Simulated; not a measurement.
# PbS: electron bands by PBEsol and r²SCAN

PbS, cubic, space group Fm3̄m (No. 225), a = 5.975 Å. The same cell and path were run with PBEsol and r²SCAN. Each set has its zero at its own valence-band top.

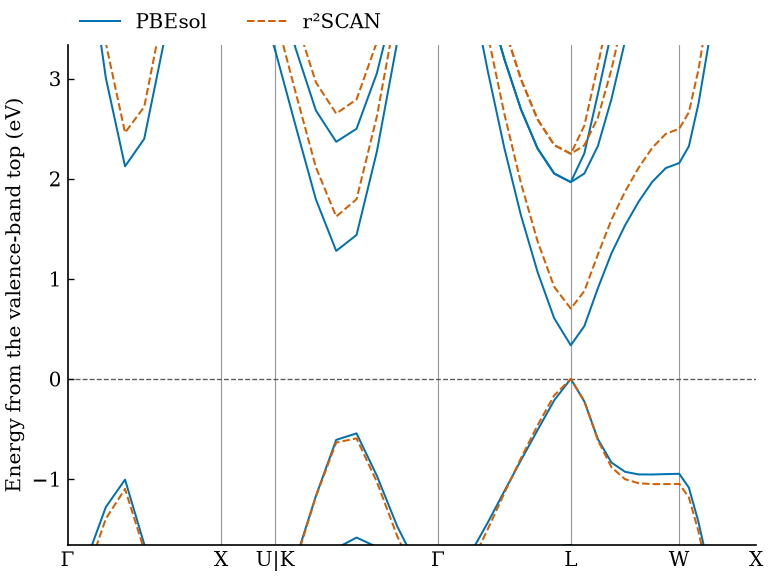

| functional | gap on the path (eV) | smallest vertical gap (eV) | valence top | conduction bottom |
| --- | --- | --- | --- | --- |
| PBEsol | 0.34 | 0.34 | L | L |
| r²SCAN | 0.70 | 0.70 | L | L |

r²SCAN gives the widest gap on this path, 0.70 eV, and PBEsol the narrowest, 0.34 eV: 0.36 eV apart. Both band edges stay at the same points. The run leaves out spin–orbit coupling, which for Pb splits and shifts bands noticeably.

Values given without a source come from calculations.

Run times and hardware (SCF, dense-mesh levels and bands, from a saved state, PbS, 2 atoms, k-mesh 8×8×8), all on 4 threads of AMD EPYC (Zen 3), shared host:

| level | cutoff | dense mesh | wall time |
| --- | --- | --- | --- |
| r2SCAN | 500 eV | 16×16×16 | 5.9 s |
| PBEsol | 420 eV | 18×18×18 | 4.3 s |

Each time is that of one step. Some steps read the files of earlier runs, which need not all be listed here.
